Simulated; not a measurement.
**SiIr3Ru: what a guessed cell relaxes into**

The task: take a trial cell of SiIr3Ru to zero force and stress.

Method: DFT PBE, scalar-relativistic, plane waves, PAW.

## 1. The system as given

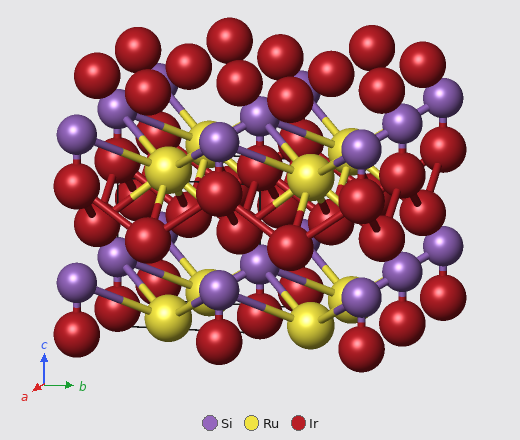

The starting structure, seen slightly off an axis (silicon purple, ruthenium yellow, iridium red). 2×2×2 cells are drawn. Atoms on the faces are drawn again on the opposite ones.

As a file:

```
CELL_PARAMETERS angstrom
3.73779 0.00000 0.00000
0.00000 3.73779 0.00000
0.00000 0.00000 3.80140
ATOMIC_POSITIONS crystal
Si 0.00000 0.00000 0.46461
Ru 0.50000 0.50000 0.16357
Ir 0.50000 0.00000 0.77569
Ir 0.00000 0.50000 0.77569
Ir 0.00000 0.00000 0.11681
```

The cell is invented: random cell by space group and Wyckoff sites (P4mm, No. 99). Its size is a rough estimate.

## 2. A first look at the guess

input.yaml reads:

```yaml
crystal:
  lattice:
    - [3.73778601, 0.0, 0.0]
    - [0.0, 3.73778601, 0.0]
    - [0.0, 0.0, 3.80140009]
  atoms:
    - { symbol: Si, position: [0.0, 0.0, 0.46460968] }
    - { symbol: Ru, position: [0.5, 0.5, 0.16357387] }
    - { symbol: Ir, position: [0.5, 0.0, 0.77569214] }
    - { symbol: Ir, position: [0.0, 0.5, 0.77569214] }
    - { symbol: Ir, position: [0.0, 0.0, 0.11681156] }
basis:
  ecutwfc: 420
kpoints:
  mp_grid: { grid: [6, 6, 6] }
hamiltonian:
  xc: pbe
scf:
  occupations: { method: gaussian, width: 0.1 }
  lower_state_search: "off"
output:
  forces: true
  stress: true
  eigenvalues: true
```

Started as:

```sh
dft run input.yaml --threads 1 --pin off --max-ram 2560MiB --backend cpu --events-out ev --progress --plain --runs-dir out
```

Standard output (excerpt; [...] marks lines left out):

```text
[...]
SCF converged after 7 iterations
Free energy (F): -42277.593020 eV
[...]
E sigma→0 (E₀):  -42277.582246 eV
Entropy (-TS):   -0.021547 eV (-4.309 meV/atom)
Fermi energy:    30.725456 eV
[...]
--- Forces (eV/Å), atoms counted from 1 ---
  atom   1  Si    -0.00000000     0.00000000   126.64051644
  atom   2  Ru    -0.00000000     0.00000000     9.68497496
  atom   3  Ir     0.00000000     0.00000000   -10.85072421
  atom   4  Ir     0.00000000     0.00000000   -10.85072421
  atom   5  Ir    -0.00000000     0.00000000  -114.62420711
[...]
--- Stress (GPa, compression-positive) ---
      180.474680       0.000000       0.000000
        0.000000     180.474680       0.000000
        0.000000       0.000000     715.872241
  P = ⅓ Tr σ = 358.9405 GPa (3589.405 kbar)
--- Band table (eV; the first three rows and the last of 40) ---
[...]
```

Run time: 9.5 s. Hardware: 1 thread of Arm Neoverse V2, shared host; peak memory 0.33 GiB.

From the probe: pressure 358.9 GPa, largest force 126.64 eV/Å, gap on this mesh none (metal). A cheap, loose relaxation comes first.

[end of part 1 of 3]
